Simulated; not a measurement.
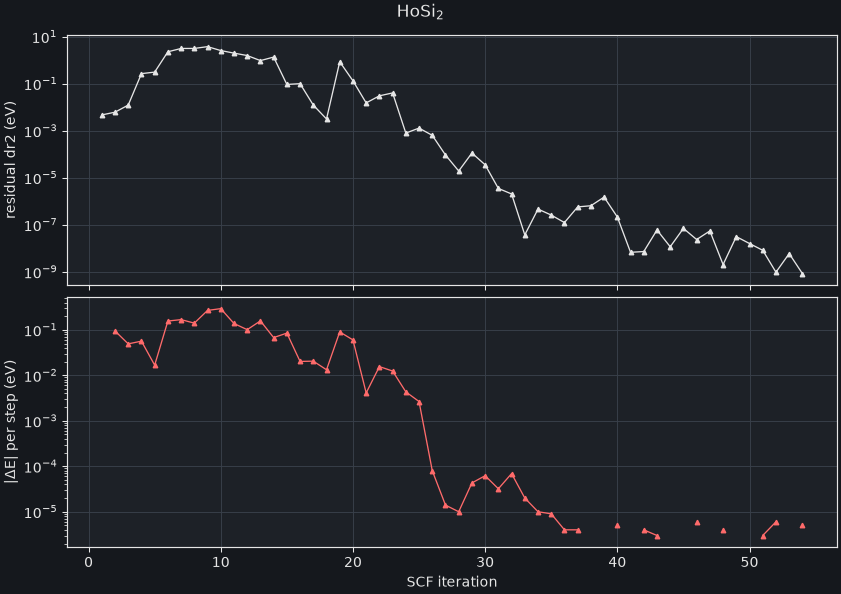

The plot shows the SCF iterations of a calculation: density residual dr2, step-to-step change of the Harris–Foulkes energy. The run starts from the density of an earlier run. Energy differences below 3 × 10⁻⁶ eV aren't drawn. dr2 is the charge part; the magnetisation has a residual of its own.

- system: HoSi2 (P1, 3 atoms in the cell)
- method: unnamed code, DFT, PAW plane waves, PBE+U; cutoff 420 eV, 6×5×4 k-mesh, Fermi–Dirac smearing of 0.1 eV, collinear spins, U = 4.51 eV on Ho f

### Did the calculation converge?

Converged, in 54 iterations. The residual falls unevenly and jumps up by a factor of two or more 14 times on the way down, most sharply at step 19 (by a factor of about 300). The program keeps the magnetisation out of the quasi-Newton mixer until iteration 17 and then restarts the mixer with it. The state reached needn't be the lowest one.

### Read the residual at the first and at the last step drawn.

It starts near 5 × 10⁻³ and ends near 8 × 10⁻¹⁰ eV.

The run behind this (3 atoms in its input) took 3.8 min of wall time on one thread (processor not recorded). The program was a development build.
